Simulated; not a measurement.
**HF···CF···HF (doublet): density, localisation and related maps**

The calculation's input:

```
crystal:
  periodic: [false, false, false]
  atoms:
    - {symbol: F, position_ang: [0.316761, 0.721767, -0.962584]}
    - {symbol: C, position_ang: [0.293747, 0.469796, 0.870957]}
    - {symbol: F, position_ang: [-1.133478, -0.948127, -0.450378]}
    - {symbol: F, position_ang: [1.524634, 0.283221, 1.105030]}
    - {symbol: H, position_ang: [-0.393559, -0.030296, -1.020530]}
    - {symbol: H, position_ang: [-0.608005, -0.496460, 0.457605]}
basis:
  gaussian: {orbitals: def2-TZVPP}
magnetization: {spin_polarized: true, initial_magnetization: 1}
hamiltonian: {xc: pbe0, dispersion: d4}
output: {orbitals: {seedname: orbitals}}
```

Command:

```sh
dft run in.yaml --threads 4 --pin off --events-out ev --progress --plain --max-ram 9574MiB
```

A transition-state structure; geometry: PBE0-D4/def2-TZVP.

The calculation used UKS PBE0-D4/def2-TZVPP.

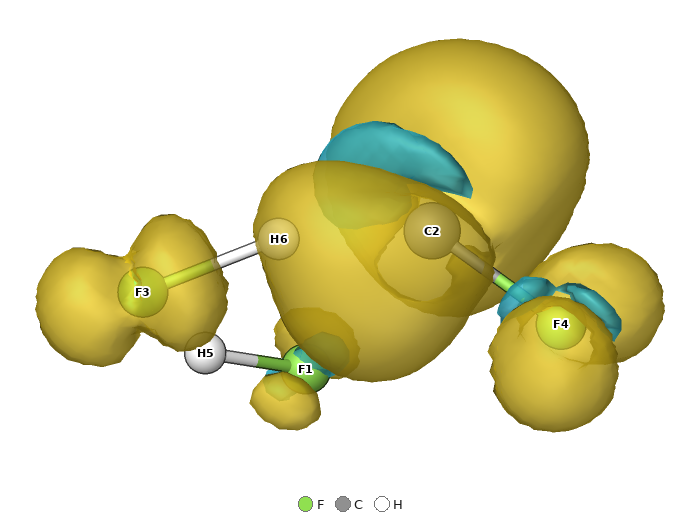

Figure 1. Isosurfaces of the spin density at +0.015 (yellow) and −0.015 e/Å³ (cyan), seen at an oblique angle.

### Which atoms carry the spin?

The unpaired spin (1 electron) lies mostly on C2 (about 0.7) and F4 (about 0.1), in electrons by Hirshfeld's partition.

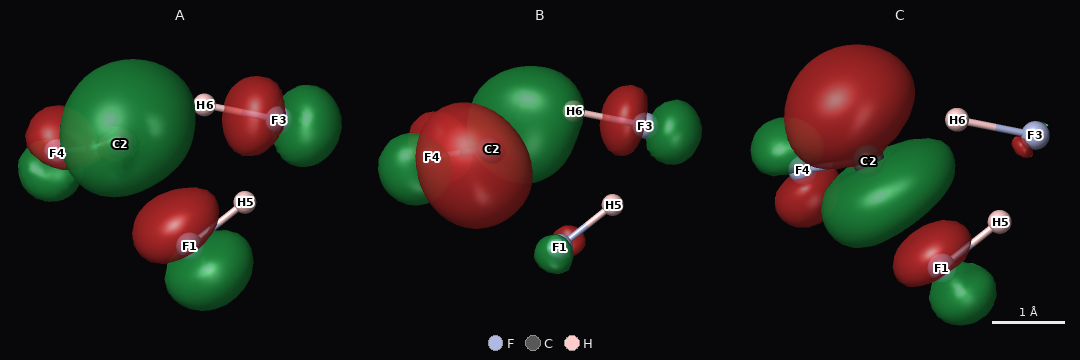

Figure 2. Three frontier orbitals at ±0.15 Å⁻³ᐟ² (green and red are the two phases), in no order.

### Order the three orbitals by energy and name them. All are α orbitals.

A is the HOMO−1 (α) (−11.04 eV). It lies mainly on C2 (about 40 %), F1 (about 25 %), F3 (about 15 %) and F4 (about 10 %). B is the HOMO (α) (−7.60 eV). It lies mainly on C2 (about 60 %), F4 (about 20 %), F3 (about 10 %) and H6 (about 5 %). C is the LUMO (α) (−1.94 eV). It lies mainly on C2 (about 65 %), F1 (about 15 %) and F4 (about 15 %).

### What is the gap between the highest occupied and lowest empty α orbitals?

5.66 eV between the orbital energies.

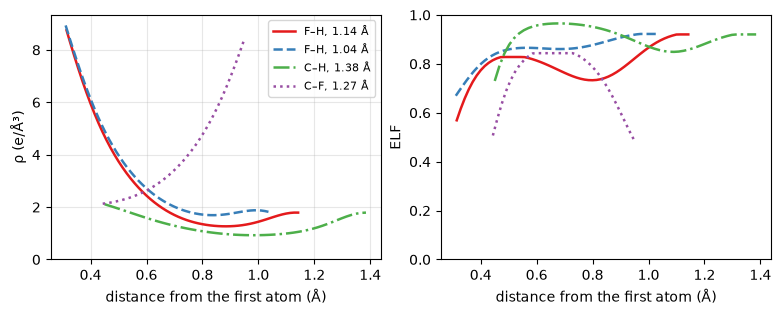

Figure 3. Total electron density and ELF along straight lines between neighbouring atoms. The curves leave out the atomic cores.

### Compare the contacts.

F3···H6 (1.14 Å): the density falls to about 1.3 e/Å³ on the way; the ELF climbs to about 0.90 towards the hydrogen, as it does in any bond to H.
F–H (1.04 Å): the density is about 3.7 e/Å³ at the midpoint; the ELF climbs to about 0.90 towards the hydrogen.
C2···H6 (1.38 Å): the density falls to about 0.93 e/Å³ on the way; the ELF peaks at about 0.95 between the atoms.
C–F (1.27 Å): the density is about 2.8 e/Å³ at the midpoint; the ELF peaks at about 0.85 between the atoms, as expected for a polar covalent bond.

Cost: the PBE0-D4/def2-TZVPP run behind this (6 atoms in its input) took 1.6 s (wall time) on 4 threads of Arm Neoverse V1. The host was shared, so the time is rough. The program was a development build.
